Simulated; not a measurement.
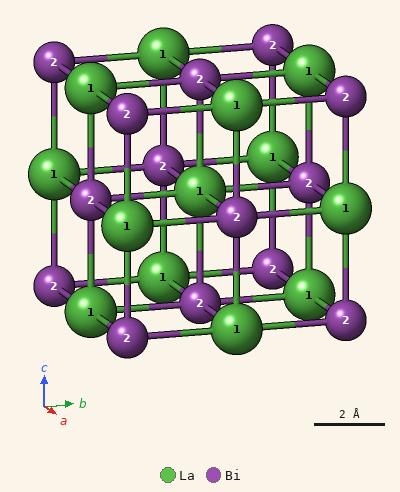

The structure (ball-and-stick view of the cell 4 times as large as that of the calculation, set on its symmetry axes, seen slightly off an axis; atoms are numbered from 1 in the order of the input). Near neighbours in the crystal (not all of them lie inside the picture): La has 6 Bi at 3.33 Å; Bi has 6 La at 3.33 Å.

## LaBi: single-point calculation

System: LaBi (Fm-3m, 2 atoms in the cell).
Method: DFT, PBE, plane waves, PAW.

The structure was built on a prototype by a generator; it need not be a known phase.

## Input
```yaml
crystal:
  lattice:
    - [0.0, 3.3303578364, 3.3303578364]
    - [3.3303578364, 0.0, 3.3303578364]
    - [3.3303578364, 3.3303578364, 0.0]
  atoms:
    - { symbol: La, position: [0.5, 0.5, 0.5] }
    - { symbol: Bi, position: [0.0, 0.0, 0.0] }
basis:
  ecutwfc: 420
  ENCUT: 0.3
kpoints:
  mp_grid: { grid: [12, 12, 12] }
hamiltonian:
  xc: pbe
scf:
  occupations: { method: gaussian, width: 0.1 }
  max_iter: 50
output:
  forces: true
  eigenvalues: true
  stress: true
```

Hardware: 2 threads of Arm Neoverse V1, 24 GiB of memory available, shared host.

Launch command:
```bash
dft run input.yaml --threads 2 --pin off --max-ram 5632MiB --backend cpu --events-out ev --progress --plain --runs-dir out
```

## Output
```
Error: YAML parse error: error: line 11 column 3: unknown field `ENCUT`, expected one of ecutwfc, ecutrho_ratio, smooth_cutoff_half_width, xc_grid, low_memory, fft_grid_basis, precision, gaussian, splines
  --> <input>:11:3
   |
 9 | basis:
10 |   ecutwfc: 420
11 |   ENCUT: 0.3
   |   ^ unknown field `ENCUT`, expected one of ecutwfc, ecutrho_ratio, smooth_cutoff_half_width, xc_grid, low_memory, fft_grid_basis, precision, gaussian, splines
12 | kpoints:
13 |   mp_grid: { grid: [12, 12, 12] }
   |
```

## Outcome

```csv
quantity,value
outcome,refused by the program
space group (tolerance 0.01 Å),Fm-3m (225)
```

## Diagnosis

The input was spoiled on purpose: a keyword of another program (`basis.ENCUT`). The program refused the input: “YAML parse error: error: line 11 column 3: unknown field `ENCUT`, expected one of ecutwfc, ecutrho_ratio, smooth_cutoff_half_width, xc_grid, low_memory, fft_grid_basis, precision, gaussian, splines --> <input>:11:3 | 9 | basis: 10 | ecutwfc: 420 11 | ENCUT: 0.3 | ^ unknown field `ENCUT`, expected one of ecutwfc, …”

Timing: the run behind this (2 atoms in its input) lasted 0.02 s of wall time on 2 threads of Arm Neoverse V1. The machine was shared, so the time is rough. The program was a development build.
